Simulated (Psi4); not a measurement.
# C3H7 (methylethyl): UB3LYP/6-311+G(d,p)

What is the energy change on altering one bond length of C3H7 (methylethyl) at UB3LYP/6-311+G**? 

The results are computed with Psi4 1.11.

3 further runs of the same task are left out: 3 set aside as unsound or not needed.

## Step 1: Starting point

The species is C3H7 (10 atoms), meant as a doublet with charge 0. As SMILES, `C[CH]C`. Geometry: relaxed at PBE0-D4/def2-TZVP.

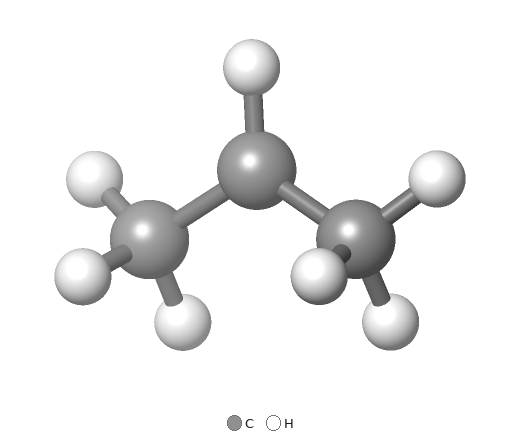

The structure, seen from a chosen angle (carbon grey, hydrogen white).

## Step 2: Energy and forces at UB3LYP/6-311+G(d,p)

c3h7.dat

```
memory 1600 mb

molecule molecule1 {
  0 2
  C     -0.670800     0.774700    -0.789100
  C      0.422000    -0.150000    -0.409900
  C      0.462500    -0.759500     0.939200
  H     -1.652400     0.364700    -0.523700
  H     -0.672300     0.993600    -1.858600
  H     -0.593400     1.739600    -0.262500
  H      1.301400    -0.211400    -1.041000
  H     -0.510700    -1.180900     1.217600
  H      1.208800    -1.552900     1.010400
  H      0.704900    -0.018000     1.717600
  symmetry c1
  no_reorient
  no_com
}

set basis 6-311+G**
set reference uks
set puream true
set e_convergence 1e-09
set d_convergence 1e-08
set scf_type pk
set dft_radial_points 99
set dft_spherical_points 590
set maxiter 100

e_tot, wfn = gradient("b3lyp", return_wfn=True)
oeprop(wfn, "QUADRUPOLE", "WIBERG_LOWDIN_INDICES", "MAYER_INDICES", title="B3LYP")
```

Started as:

```bash
$ psi4 c3h7.dat c3h7.out -n 1
```

c3h7.out (excerpt; [...] marks lines left out):

```text
[...]
  Running in c1 symmetry.
[...]
  Nuclear repulsion =   75.722075135983431
[...]
  Multiplicity = 2
[...]
  Nalpha       = 13
  Nbeta        = 12
[...]
    Number of basis functions: 108
[...]
   @UKS iter   1:  -118.01797964380769   -1.94629e-01   9.02161e-03 DIIS/ADIIS
[...]
   @UKS iter  12:  -118.51531027344978   -9.49285e-12   8.81527e-09 DIIS
[...]
   @S^2 Observed:                7.540217819E-01
[...]
    Orbital Energies [Eh]
    ---------------------
    Alpha Occupied:
       1A    -10.173679     2A    -10.162425     3A    -10.162411
       4A     -0.787850     5A     -0.694737     6A     -0.573755
       7A     -0.457724     8A     -0.434490     9A     -0.414012
      10A     -0.389271    11A     -0.359665    12A     -0.352444
      13A     -0.186524
    Alpha Virtual:
      14A      0.007863    15A      0.028646    16A      0.032710
      17A      0.046685    18A      0.063327    19A      0.072166
      20A      0.079618    21A      0.083759    22A      0.102803
      23A      0.114616    24A      0.120969    25A      0.137085
[...]
  @UKS Final Energy:  -118.51531027344978
   => Energetics <=
    Nuclear Repulsion Energy =             75.7220751359834310
    One-Electron Energy =                -307.4576864640465601
    Two-Electron Energy =                 128.5157516376725937
    DFT Exchange-Correlation Energy =     -15.2954505830592495
    Empirical Dispersion Energy =           0.0000000000000000
    VV10 Nonlocal Energy =                  0.0000000000000000
    Total Energy =                       -118.5153102734497850
[...]
  -Total Gradient:
     Atom            X                  Y                   Z
    ------   -----------------  -----------------  -----------------
       1        0.002915123579    -0.002196716443     0.001816364281
       2       -0.003399759182     0.000869995389     0.002947039421
       3       -0.000365827831     0.002267140933    -0.003339947872
       4        0.001013869758     0.000029234025    -0.000070250952
       5        0.000204881850    -0.000368070417     0.000725222200
       6        0.000171215200    -0.001231950753    -0.000440191871
       7       -0.000370838636     0.000123066345     0.000357222477
       8        0.000647813490     0.000477072239    -0.000565143530
       9       -0.000540434383     0.000630584446    -0.000331761059
      10       -0.000275729362    -0.000600032378    -0.001098474891
[...]
 Multipole Moments:
 ------------------------------------------------------------------------------------
     Multipole            Electronic (a.u.)      Nuclear  (a.u.)        Total (a.u.)
 ------------------------------------------------------------------------------------
 L = 1.  Multiply by 2.5417464519 to convert [e a0] to [Debye]
 Dipole X            :         -2.0220831            2.0191724           -0.0029108
 Dipole Y            :          1.3444056           -1.2738644            0.0705412
 Dipole Z            :          2.5192916           -2.4547542            0.0645374
 Magnitude           :                                                    0.0956536
 L = 2.  Multiply by 1.3450342976 to convert [e a0^2] to [Debye ang]
 Quadrupole XX       :        -60.2418235           44.6342102          -15.6076132
 Quadrupole XY       :         33.6387648          -33.8186814           -0.1799165
[...]
```

Wall time 78 s (1 thread of Intel Xeon at 2.70GHz, shared host); peak memory 0.62 GiB.

## Step 3: The distorted shape

calc.in

```
memory 1.6 GB

molecule {
  0 2
  C     -1.267827     1.409406    -0.846059
  C     -0.175027     0.484706    -0.466859
  C     -0.134527    -0.124794     0.882241
  H     -2.249427     0.999406    -0.580659
  H     -1.269327     1.628306    -1.915559
  H     -1.190427     2.374306    -0.319459
  H      0.704373     0.423306    -1.097959
  H     -1.107727    -0.546194     1.160641
  H      1.208800    -1.552900     1.010400
  H      0.107873     0.616706     1.660641
  symmetry c1
  no_reorient
  no_com
}

set globals {
  basis 6-311+G**
  reference uks
  puream true
  e_convergence 1e-09
  d_convergence 1e-08
  scf_type pk
  dft_radial_points 99
  dft_spherical_points 590
  maxiter 100
}

energy_value, wavefunction = gradient('b3lyp', return_wfn=True)
oeprop(wavefunction, 'MULLIKEN_CHARGES', 'DIPOLE', 'LOWDIN_CHARGES')
```

Started as:

```bash
$ psi4 -i calc.in -o calc.out -n 1
```

calc.out (excerpt; [...] marks lines left out):

```text
[...]
  Running in c1 symmetry.
[...]
  Nuclear repulsion =   73.606337203305316
[...]
  Multiplicity = 2
[...]
  Nalpha       = 13
  Nbeta        = 12
[...]
    Number of basis functions: 108
[...]
   @UKS iter   1:  -117.69407264998138   -6.41790e-02   9.83885e-03 ADIIS/DIIS
[...]
   @UKS iter  17:  -118.39406787317955   -3.36797e-12   6.76739e-09 DIIS
[...]
   @S^2 Observed:                7.929328129E-01
[...]
  @UKS Final Energy:  -118.39406787317955
   => Energetics <=
    Nuclear Repulsion Energy =             73.6063372033053156
    One-Electron Energy =                -302.9206612262845510
    Two-Electron Energy =                 126.0771117460411830
    DFT Exchange-Correlation Energy =     -15.1568555962414955
    Empirical Dispersion Energy =           0.0000000000000000
    VV10 Nonlocal Energy =                  0.0000000000000000
    Total Energy =                       -118.3940678731795515
[...]
  -Total Gradient:
     Atom            X                  Y                   Z
    ------   -----------------  -----------------  -----------------
       1        0.008806274553    -0.000052680358     0.000605402552
       2       -0.017180140977     0.013376170234    -0.006070619096
       3       -0.017434827164     0.017077343921     0.005280872336
       4        0.001499368778    -0.000380562845    -0.000011110325
       5       -0.000503786663     0.000535415582     0.000727623259
       6       -0.000439062752    -0.000074146365    -0.000187446736
       7       -0.000892269467    -0.002789004919    -0.001167887008
       8       -0.004816974448     0.008473946449    -0.000672154277
       9        0.046046787273    -0.048232445138     0.002990901418
      10       -0.015085618250     0.012065834702    -0.001495394199
[...]
 Multipole Moments:
 ------------------------------------------------------------------------------------
     Multipole            Electronic (a.u.)      Nuclear  (a.u.)        Total (a.u.)
 ------------------------------------------------------------------------------------
 L = 1.  Multiply by 2.5417464519 to convert [e a0] to [Debye]
 Dipole X            :         24.6978045          -25.0580481           -0.3602436
 Dipole Y            :        -27.0052331           27.5122279            0.5069948
 Dipole Z            :          4.9160567           -5.0380401           -0.1219834
 Magnitude           :                                                    0.6337974
[...]
```

It took 1.7 min on 1 thread of Intel Xeon at 2.70GHz, shared host; peak memory 0.62 GiB.

## Step 4: Summary of results

Level: UB3LYP/6-311+G**.

| quantity | value |
| --- | --- |
| first shape: total energy | -118.51531 Eh |
| first shape: dipole moment | 0.24 D |
| first shape: HOMO energy (highest over α and β) | -5.08 eV |
| first shape: LUMO energy (lowest over α and β) | -1.28 eV |
| first shape: ⟨S²⟩ | 0.754 |
| first shape: largest force on an atom | 0.236 eV/Å |
| distorted shape: total energy | -118.39407 Eh |
| distorted shape: dipole moment | 1.61 D |
| distorted shape: HOMO energy (highest over α and β) | -5.42 eV |
| distorted shape: LUMO energy (lowest over α and β) | -2.05 eV |
| distorted shape: ⟨S²⟩ | 0.793 |
| distorted shape: largest force on an atom | 3.432 eV/Å |
| energy change with the C3–H9 bond stretched from 1.092 to 1.965 Å | 3.299 eV |

**Reading.** With the C3–H9 bond stretched from 1.092 to 1.965 Å the energy rises by 3.30 eV (318 kJ/mol). The first shape isn't relaxed at this level, so the change isn't measured from a minimum.
